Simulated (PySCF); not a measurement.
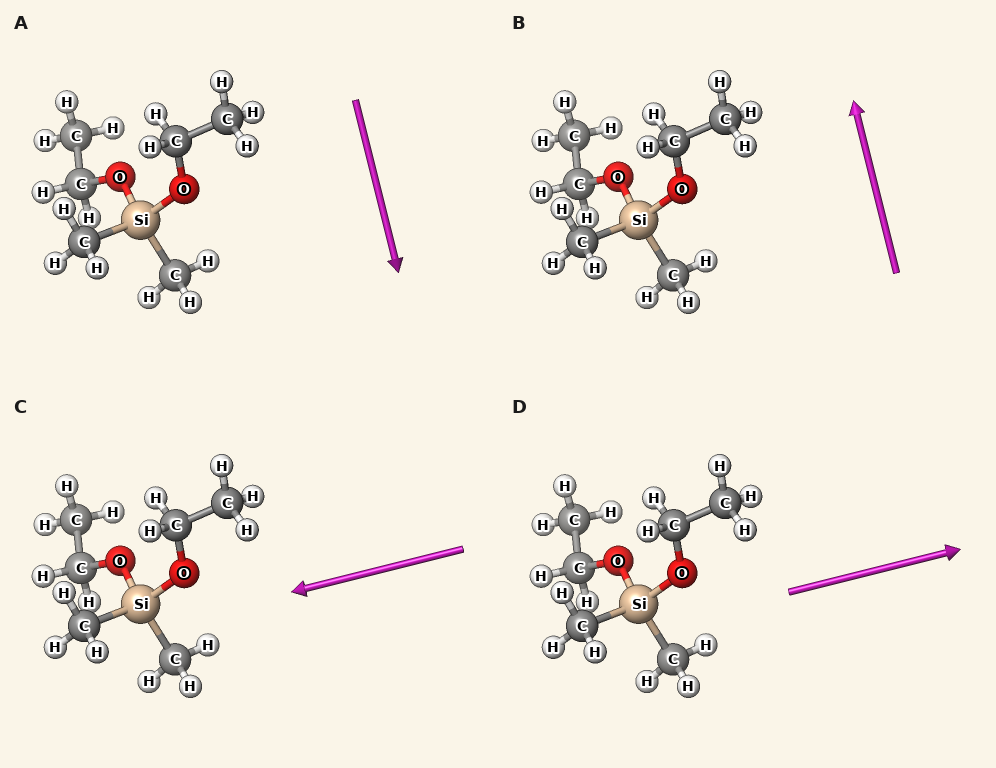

The same molecule four times, each with an arrow. The computed structure is the end point of a PBE0-D3(BJ)/def2-SVP optimisation. No frequency run is at hand to confirm it as a minimum. Method: ωB97X-D/pcSseg-1 in chloroform (IEF-PCM) (PySCF 2.14.0).

**Which arrow points along the dipole moment, from the negative to the positive end?**

C. The dipole moment is 2.03 D.

The wB97X-D/pcSseg-1 NMR shielding run behind this (25 atoms in its input) took 86 s on one thread (processor not recorded).
